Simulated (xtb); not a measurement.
**CH5F2GaSi (SMILES F[C](F)([SiH3])[GaH2]): GFN0-xTB**

Aim: the energy change on altering one bond length of CH5F2GaSi at GFN0-xTB, from 2 runs. 

The calculation is run with xtb 6.7.1.

17 further runs of the same task are left out: 17 set aside as unsound or not needed.

## (1) The system as given

The species is CH5F2GaSi (10 atoms), meant as a singlet with charge 0. SMILES: `F[C](F)([SiH3])[GaH2]`. Geometry: a GFN2-xTB relaxation, a rough one for these elements and not checked as a minimum.

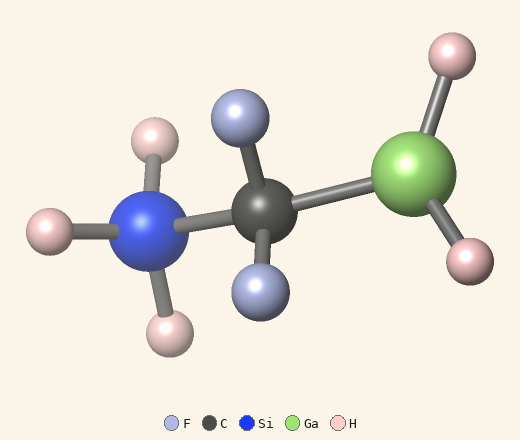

Viewed from a chosen angle; fluorine light blue, carbon dark grey, silicon blue, gallium green, hydrogen pink.

## (2) Energy and gradient at GFN0-xTB

Input file xcontrol:

```
$chrg 0
$spin 0
$end
```

Input file coord:

```
$coord angs
     0.4852400    -0.4479600     1.3212600  F
     0.1423300    -0.0523100    -0.0432200  C
     1.1533800    -0.7389600    -0.7617100  F
    -1.5614000    -0.8304300    -0.4649300  Si
     1.4746500     1.4072900     0.3924200  Ga
    -2.5217000    -0.1253700     0.3812400  H
    -1.7460700    -0.5700800    -1.8917000  H
    -1.4886600    -2.2575700    -0.1598200  H
     1.3169500     2.1880800     1.7379900  H
     2.7452700     1.4272900    -0.5115300  H
$end
```

On the command line:

```console
xtb coord --gfn 0 --json --grad --input xcontrol > coord.out 2> xtb.err
```

Log:

```text
* xtb version 6.7.1
[...]
          :  # basis functions                  42          :
[...]
          :  # electrons                        30          :
[...]
 Zeroth order Hamiltonian       ...        0 min,  0.000 sec ( 10.653%)
[...]
         ::                     SUMMARY                     ::
         :::::::::::::::::::::::::::::::::::::::::::::::::::::
         :: total energy             -15.712695457621 Eh    ::
         :: gradient norm              0.046685761608 Eh/a0 ::
         :: HOMO-LUMO gap              3.907459163671 eV    ::
         ::.................................................::
         :: H0 energy                -15.649924765452 Eh    ::
         :: repulsion energy           0.065810358260 Eh    ::
         :: electrostat energy        -0.100326110203 Eh    ::
         :: -> Gsolv                   0.000000000000 Eh    ::
         ::    -> Gsasa                0.000000000000 Eh    ::
         ::    -> Gshift               0.000000000000 Eh    ::
         :: dispersion energy         -0.002481530613 Eh    ::
         :: short-range corr.         -0.025773409614 Eh    ::
         :: add. restraining           0.000000000000 Eh    ::
         :: total charge               0.000000000000 e     ::
         :::::::::::::::::::::::::::::::::::::::::::::::::::::
[...]
        15        2.0000           -0.3851795             -10.4813 (HOMO)
        16                         -0.2415831              -6.5738 (LUMO)
[...]
     #   Z          covCN         q      C6AA      α(0)
     1   9 F        1.190    -0.221    11.500     3.905
     2   6 C        3.283    -0.047    29.322     8.694
     3   9 F        1.002    -0.233    11.625     3.927
     4  14 Si       3.641     0.472   138.699    21.798
     5  31 Ga       3.282     0.484   241.050    34.000
     6   1 H        0.919    -0.117     6.203     3.895
     7   1 H        0.919    -0.113     6.051     3.847
     8   1 H        0.919    -0.092     5.286     3.596
     9   1 H        0.902    -0.071     4.664     3.379
    10   1 H        0.903    -0.061     4.379     3.274
[...]
     #   Z sym  total        # sym  WBO       # sym  WBO       # sym  WBO
 ---------------------------------------------------------------------------
     1   9 F    1.180 --     2 C    0.834     5 Ga   0.265
     2   6 C    3.312 --     4 Si   0.980     3 F    0.881     1 F    0.834
                             5 Ga   0.557
     3   9 F    1.148 --     2 C    0.881     5 Ga   0.183
     4  14 Si   3.789 --     2 C    0.980     8 H    0.894     7 H    0.888
                             6 H    0.888
     5  31 Ga   2.748 --    10 H    0.849     9 H    0.846     2 C    0.557
                             1 F    0.265     3 F    0.183
     6   1 H    0.912 --     4 Si   0.888
     7   1 H    0.912 --     4 Si   0.888
     8   1 H    0.914 --     4 Si   0.894
     9   1 H    0.878 --     5 Ga   0.846
    10   1 H    0.881 --     5 Ga   0.849
[...]
          | TOTAL ENERGY              -15.712695457621 Eh   |
          | GRADIENT NORM               0.046685761608 Eh/α |
          | HOMO-LUMO GAP               3.907459163671 eV   |
           -------------------------------------------------
[...]
```

Standard error:

```text
normal termination of xtb
```

Run time: 0.039 s. Hardware: 1 thread of Intel Xeon Platinum 8559C (Emerald Rapids), shared host.

## (3) The distorted shape at the same level

Input file mol.coord:

```
$coord
      1.461330881351     -1.246195010693      2.017156026388  f
      0.813324895956     -0.498524869485     -0.561337476142  c
      2.723932494259     -1.796105312960     -1.919086799424  f
     -2.406258194353     -1.968958561579     -1.358253880158  si
      3.331044806317      2.259719382018      0.261902812790  ga
     -4.765322368469     -0.236914964244      0.720439187752  h
     -2.755233917787     -1.476968365033     -4.054458422990  h
     -2.268799516047     -4.665862303078     -0.781679542273  h
      3.033034996464      3.735198642865      2.804661594303  h
      5.732168614789      2.297513904511     -1.446315117565  h
$end
```

On the command line:

```console
xtb --grad --gfn0 --json -c 0 -- mol.coord > xtb.out
```

Log (excerpt; [...] marks lines left out):

```text
* xtb version 6.7.1
[...]
[WARNING] Please study the warnings concerning your input carefully
-1- prog_main_parseArguments: The use of '--gfn0' is discouraged, please use '--gfn 0' next time
########################################################################
[...]
          :  # basis functions                  42          :
[...]
          :  # electrons                        30          :
[...]
 Zeroth order Hamiltonian       ...        0 min,  0.000 sec ( 10.220%)
[...]
         ::                     SUMMARY                     ::
         :::::::::::::::::::::::::::::::::::::::::::::::::::::
         :: total energy             -15.686146918809 Eh    ::
         :: gradient norm              0.065492919767 Eh/a0 ::
         :: HOMO-LUMO gap              2.988699194377 eV    ::
         ::.................................................::
         :: H0 energy                -15.612274995821 Eh    ::
         :: repulsion energy           0.055619416671 Eh    ::
         :: electrostat energy        -0.100936737711 Eh    ::
         :: -> Gsolv                   0.000000000000 Eh    ::
         ::    -> Gsasa                0.000000000000 Eh    ::
         ::    -> Gshift               0.000000000000 Eh    ::
         :: dispersion energy         -0.002781192335 Eh    ::
         :: short-range corr.         -0.025773409614 Eh    ::
         :: add. restraining           0.000000000000 Eh    ::
         :: total charge               0.000000000000 e     ::
         :::::::::::::::::::::::::::::::::::::::::::::::::::::
[...]
        15        2.0000           -0.3854328             -10.4882 (HOMO)
        16                         -0.2756002              -7.4995 (LUMO)
[...]
          | TOTAL ENERGY              -15.686146918809 Eh   |
          | GRADIENT NORM               0.065492919767 Eh/α |
          | HOMO-LUMO GAP               2.988699194377 eV   |
           -------------------------------------------------
[...]
```

Standard error:

```text
normal termination of xtb
```

Wall time 0.039 s (1 thread of Intel Xeon Platinum 8559C (Emerald Rapids), shared host).

## (4) Outcome

Level: GFN0-xTB.

| quantity | value |
| --- | --- |
| first shape: total energy | -15.71270 Eh |
| first shape: dipole moment | 2.48 D |
| first shape: HOMO energy | -10.48 eV |
| first shape: LUMO energy | -6.57 eV |
| first shape: HOMO–LUMO gap | 3.91 eV |
| first shape: dispersion energy | -6.52 kJ/mol |
| first shape: largest force on an atom | 1.519 eV/Å |
| first shape: mean polarisability (D4 model) | 90.3 bohr³ |
| distorted shape: total energy | -15.68615 Eh |
| distorted shape: dipole moment | 2.32 D |
| distorted shape: HOMO energy | -10.49 eV |
| distorted shape: LUMO energy | -7.50 eV |
| distorted shape: HOMO–LUMO gap | 2.99 eV |
| distorted shape: dispersion energy | -7.30 kJ/mol |
| distorted shape: largest force on an atom | 2.118 eV/Å |
| distorted shape: mean polarisability (D4 model) | 100.7 bohr³ |
| energy change with the Si4–H6 bond stretched from 1.461 to 1.900 Å | 0.722 eV |

**Reading.** With the Si4–H6 bond stretched from 1.461 to 1.900 Å the energy rises by 0.72 eV (16.7 kcal/mol). The first shape isn't relaxed at this level, so the change isn't measured from a minimum. The largest force (first shape) is 1.52 eV/Å: the shape isn't a stationary point for this species at this level.
